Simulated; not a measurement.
# C3H5O2: single point in a Gaussian basis, by script

A script is to give a single point in a Gaussian basis; the system is C3H5O2.

Program: an electronic-structure code, driven from Python. Level of theory: MP2/def2-SVPD. These are calculated values, not measurements.

**1. The system**

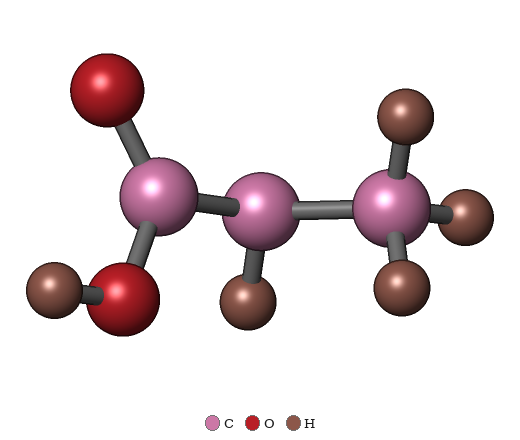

The starting structure, viewed from a chosen angle; carbon pink, oxygen red, hydrogen brown.

The script holds or builds the structure itself.

**2. The code**

File energy.py:

```python
"""Electronic structure of the C3H5O2 molecule."""

import warnings

import dft as az

SETTINGS = {
    "basis_set": "def2-SVPD",
    "level": "MP2",
}

warnings.simplefilter("ignore", az.DeckWarning)

geometry_ang = [
    ("C", (-1.3166, 0.3981, -0.2614)),
    ("C", (-0.4577, -0.7312, 0.2899)),
    ("C", (0.9278, -0.2578, 0.5771)),
    ("O", (1.2568, 0.0329, 1.7572)),
    ("O", (1.8432, -0.111, -0.4602)),
    ("H", (-0.8961, 0.7726, -1.2192)),
    ("H", (-1.369, 1.2311, 0.4713)),
    ("H", (-2.3445, 0.0212, -0.4439)),
    ("H", (-0.4275, -1.5759, -0.431)),
    ("H", (2.7835, 0.2199, -0.28)),
]
molecule = az.Crystal.molecule()
for symbol, xyz in geometry_ang:
    molecule = molecule.atom(symbol, xyz)

setup = (
    molecule.calculation()
    .basis(gaussian=SETTINGS["basis_set"])
    .correlation(SETTINGS["level"])
    .spin("collinear", total=1)
)
r = setup.session().plan(threads=1).execute().report

print(f"E = {r['free_energy_ev']:.6f} eV = {r['free_energy_ev'] / 27.211386246:.7f} Ha")
print("converged:", r["converged"], " doubts:", r["published_state_doubts"] or "none")

print("correlation energy", round(r["free_energy_ev"] - r["reference_energy_ev"], 5), "eV")
cluster = r["correlation"].get("coupled_cluster")
if cluster:
    print("cycles", cluster["cycles"], " T1 diagnostic", round(cluster["t1_diagnostic"], 4), " largest double", round(cluster["largest_double"], 4))

field = r["mean_field"]
print("<S^2> =", round(abs(field["state"]["spin_squared"]), 4), " all-electron relativity setting:", field["relativity"])
print("passes:", field["passes"])
if "symmetry" in field:
    print("occupied orbitals by irrep:", field["symmetry"]["occupied"])
```

**3. Running it**

Launch:

```
$ python energy.py
```

The program printed:

```text
E = -7259.574532 eV = -266.7844433 Ha
converged: True  doubts: none
correlation energy -21.47703 eV
<S^2> = 0.7634  all-electron relativity setting: none
passes: {'evaluations': 24, 'products': 92}
occupied orbitals by irrep: [{'A': 20}, {'A': 19}]
```

It took 6.9 s on 1 thread of Arm Neoverse V2, shared host; peak memory 0.43 GiB.

Lines on the test bed's own set-up are left out of the output.

**4. Size and end state of the run**

The report of the run holds:

```tsv
item	value
SCF cycles in all	27
orbitals (without the frozen core)	141
total energy (eV)	-7259.57453
```

**5. The same input on the command line**

The engine's input of that run, saved to a file, gives the whole log.

File input.yaml:

```yaml
crystal:
  periodic: [false, false, false]
  atoms:
    - { symbol: C, position_ang: [-1.3166, 0.3981, -0.2614] }
    - { symbol: C, position_ang: [-0.4577, -0.7312, 0.2899] }
    - { symbol: C, position_ang: [0.9278, -0.2578, 0.5771] }
    - { symbol: O, position_ang: [1.2568, 0.0329, 1.7572] }
    - { symbol: O, position_ang: [1.8432, -0.111, -0.4602] }
    - { symbol: H, position_ang: [-0.8961, 0.7726, -1.2192] }
    - { symbol: H, position_ang: [-1.369, 1.2311, 0.4713] }
    - { symbol: H, position_ang: [-2.3445, 0.0212, -0.4439] }
    - { symbol: H, position_ang: [-0.4275, -1.5759, -0.431] }
    - { symbol: H, position_ang: [2.7835, 0.2199, -0.28] }
basis:
  gaussian: { orbitals: def2-SVPD }
magnetization:
  spin_polarized: true
  initial_magnetization: 1.0
correlation:
  method: mp2
```

Launch:

```
$ dft run input.yaml --threads 1 --pin off --max-ram 4096MiB --backend cpu --events-out ev --progress --plain --runs-dir out
```

The program printed:

```text
Warning: RAYON_NUM_THREADS=1 ignored (pool sized by the plan → 1); use --threads N
Engine: dft, aarch64-unknown-linux-gnu
Functional definition: HF
  exchange = exact_x
  correlation = 0
1446 factors; integrals over basis functions are off by at most 1.1e-3 eV
mean field evaluation 1: about -7232.8889 eV, gradient 3.3e1 eV
mean field evaluation 2: about -7232.9506 eV, gradient 3.3e1 eV
mean field evaluation 4: about -7237.9156 eV, gradient 4.3e0 eV
mean field evaluation 8: about -7238.0881 eV, gradient 6.8e-1 eV
mean field evaluation 16: about -7238.0975 eV, gradient 1.2e-4 eV
mean field -7238.09750627 eV, -265.9951771967 hartree, gradient 3.6e-6 eV, S^2 0.763406; 2 other end points of the search recorded, 0 dependent functions left out
5 core orbitals not correlated: weight in the atoms' cores, before any rotation towards them, 1.000 or more for the frozen orbitals, at most 0.000 for the correlated occupied ones
reference -7238.09750627 eV, -265.9951771967 hartree; 15, 14 occupied and 126, 127 virtual orbitals, 1446 factors
second order -21.47702587 eV of doubles, -0.00000000 eV of singles
Total energy: -7259.57453214 eV, -266.7844433399 hartree
```

It took 6.5 s on 1 thread of Arm Neoverse V2, shared host; peak memory 0.36 GiB.

Script and command line differ by 0.000 meV in the energy.

**6. Summary of results**

| quantity | value |
| --- | --- |
| total energy | -7259.5745 eV |
| <S²> of the mean field (pure state) | 0.763 (0.75) |

The run converged in 27 cycles with 141 orbitals. The geometry is a force-field or estimated start, not a minimum of this method, and the basis set is short of its limit. The species is open-shell (spin multiplicity 2). Inner cores stay frozen, so this is valence correlation.
